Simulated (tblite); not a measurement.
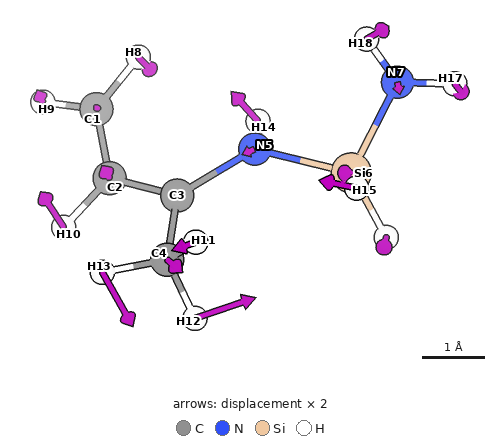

This is a relaxation of C4H11N2Si (multiplicity 2). The starting structure is drawn; purple arrows show the displacements, magnified 2 times. The two geometries are superimposed by the best rigid fit.

Style: ball-and-stick. Shown from a free direction.

Method: GFN2-xTB geometry optimisation, gas phase in tblite 0.8.0. 

Q: Which element moves most?

A: Hydrogen: up to 0.68 Å, against 0.24 Å for carbon.

Q: What happened in the run?

A: The atom that moves furthest after the best rigid fit is an H atom (0.68 Å). Largest moves by element: H 0.68 Å, C 0.24 Å, Si 0.23 Å, N 0.12 Å. Some distances before and after: C–N 1.481 → 1.370 Å, N–Si 1.686 → 1.728 Å, C–C 1.434 → 1.394 Å, C–C 1.336 → 1.366 Å. Among the angles between lasting bonds that change: Si–N–H 106.8° → 118.4°, Si–N–H 107.5° → 116.6°, N–Si–H 108.0° → 116.6°. Groups turn about C–C by about 30°, C–C by about 20°. The energy falls by 16.8 kcal/mol in 109 geometry steps.

Time and hardware: the GFN2-xTB geometry optimisation behind this (18 atoms in its input) took 0.75 s (wall time) on one thread of Arm Neoverse V1, with a peak memory of 0.18 GiB. The host was shared with other jobs.
